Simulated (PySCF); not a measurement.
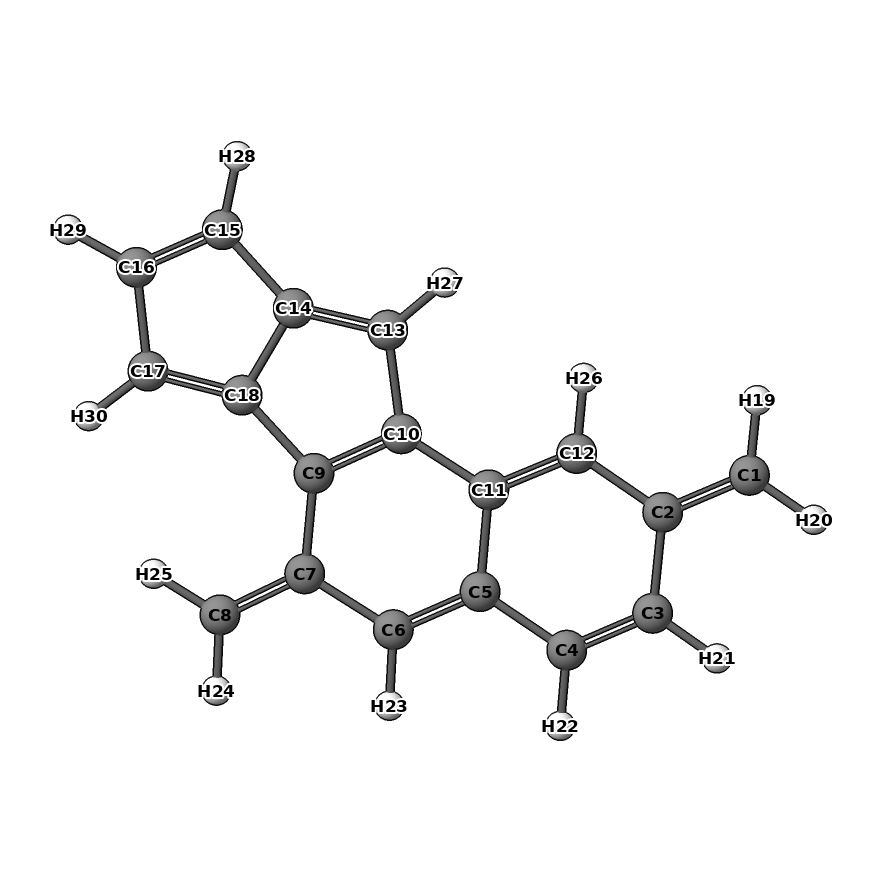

The questions are on Hirshfeld charges. The computed structure is the end point of a GFN2-xTB optimisation. No frequency run is at hand to confirm it as a minimum. Method: PBE0/6-31G*, gas phase (PySCF 2.14.0).

List the Hirshfeld charges.

```tsv
atom	value (e)
C1	−0.10
C2	0.00
C3	−0.05
C4	−0.05
C5	0.00
C6	−0.04
C7	0.00
C8	−0.09
C9	0.00
C10	−0.01
C11	0.00
C12	−0.05
C13	−0.01
C14	−0.02
C15	−0.05
C16	−0.06
C17	−0.02
C18	−0.03
H19	0.04
H20	0.04
H21	0.05
H22	0.05
H23	0.05
H24	0.04
H25	0.04
H26	0.04
H27	0.06
H28	0.05
H29	0.05
H30	0.06
```

The PySCF run behind this (30 atoms in its input) needed 3 min of wall time on one thread of Arm Neoverse N1, with a peak memory of 0.64 GiB. The host was shared with other jobs.
